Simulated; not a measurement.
NbTl₂ (P6_3/mmc, No. 194): the geometry relaxed (final pressure about 5 GPa) with DFT, PAW plane waves, r2scan; the starting structure was generated, so it need not be a known form of this composition.

Space group P6_3/mmc (No. 194). a = 5.549 Å, b = 5.549 Å, c = 10.279 Å, α = 90.00°, β = 90.00°, γ = 120.00°
```tsv
atom	site	symmetry	x	y	z
Nb	4f	3m.	0.3333	0.6667	0.5168
Tl	2a	-3m.	0.0000	0.0000	0.5000
Tl	6h	mm2	0.3387	0.1694	0.7500
```

**What will a Z-contrast image along [101] show? Simulation: incoherent imaging, intensity Z^1.8 per atom, probe width 0.50 Å, thin sample. The probe carries 25 % of its weight in a tail 2.5 times as wide. Shot noise was added.**

The columns repeat on a centred rectangular net of 4.88 × 9.61 Å (plane group c2mm). The brightest columns hold 1 Tl per repeat; in falling brightness follow 1 Nb (about 30 %). Brightness is counted from the darkest point of the image. The shortest distance between visible columns is 0.79 Å in projection. Along the beam the structure repeats every 11.68 Å (by the cell; the image doesn't show it).

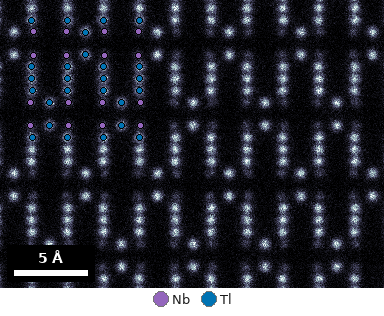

The simulated image, with the columns of the model marked in one corner.

The run behind this (12 atoms in its input) needed 5.7 min of wall time on 2 threads of Arm Neoverse V1. The command was `dft run input.yaml --threads 2 --pin off --max-ram 3584MiB --backend cpu --events-out ev --progress --plain --runs-dir out`. The host was shared, and the program was a development build.
